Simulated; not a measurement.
# 1T-SnO₂ 3 layers: electron bands in an electric field

1T-SnO₂ 3 layers, with a = 3.214 Å in the plane. Computed with PBE (a plane-wave cutoff of 420 eV and 18 × 18 × 1 k-points). The field stands at right angles to the layer. Each panel has its zero at its own valence-band top.

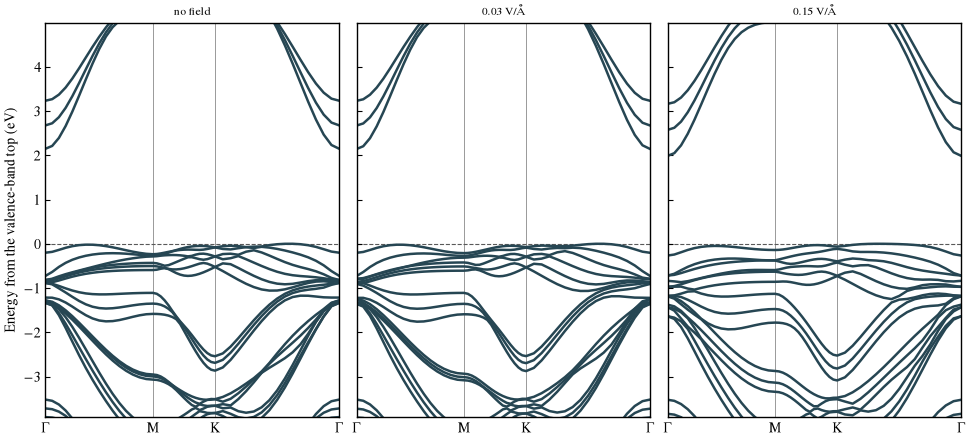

| field | gap on the path (eV) | smallest vertical gap (eV) | valence top | conduction bottom |
| --- | --- | --- | --- | --- |
| no field | 2.15 | 2.35 | between Γ and K (about 38 % of the way from Γ) | Γ |
| 0.03 V/Å | 2.14 | 2.34 | between Γ and K (about 44 % of the way from Γ) | Γ |
| 0.15 V/Å | 1.99 | 2.25 | between K and Γ (about 31 % of the way from K) | Γ |

The gap on this path is largest with no field, 2.15 eV, and smallest with 0.15 V/Å, 1.99 eV. Gaps from PBE tend to fall short of measured ones, often by a third or more. Spin–orbit coupling is left out.

Run times and hardware (PBE-D4, SnO2, 9 atoms, k-mesh 18×18×1, cutoff 420 eV), all on 4 threads of AMD EPYC 9R14 (Zen 4), shared host:

| run | runs | wall time |
| --- | --- | --- |
| SCF, bands and DOS | 1 | 29 s |
| SCF and bands | 2 | 14 s each |
